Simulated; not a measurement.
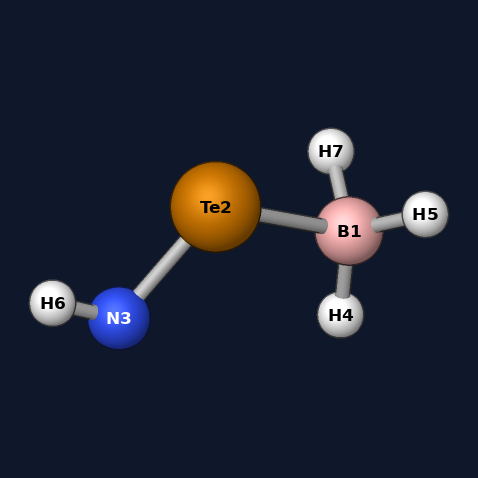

The questions are on Mulliken charges. Computed geometry: PBE0-D4/def2-TZVP optimisation. No frequency run is at hand to confirm it as a minimum. Level of theory: RKS PBE0-D4/def2-TZVP, core potentials on Te.

List the Mulliken charges.

| atom | value (e) |
| --- | --- |
| B1 | −0.47 |
| Te2 | 0.63 |
| N3 | −0.48 |
| H4 | 0.02 |
| H5 | 0.02 |
| H6 | 0.24 |
| H7 | 0.03 |

Mulliken values depend strongly on the basis set and can even reverse the polarity of a bond.

Cost: the PBE0-D4/def2-TZVP run behind this (7 atoms in its input) needed 31 s of wall time on 2 threads of Arm Neoverse V2. The host was shared, so the time is rough. The program was a development build.
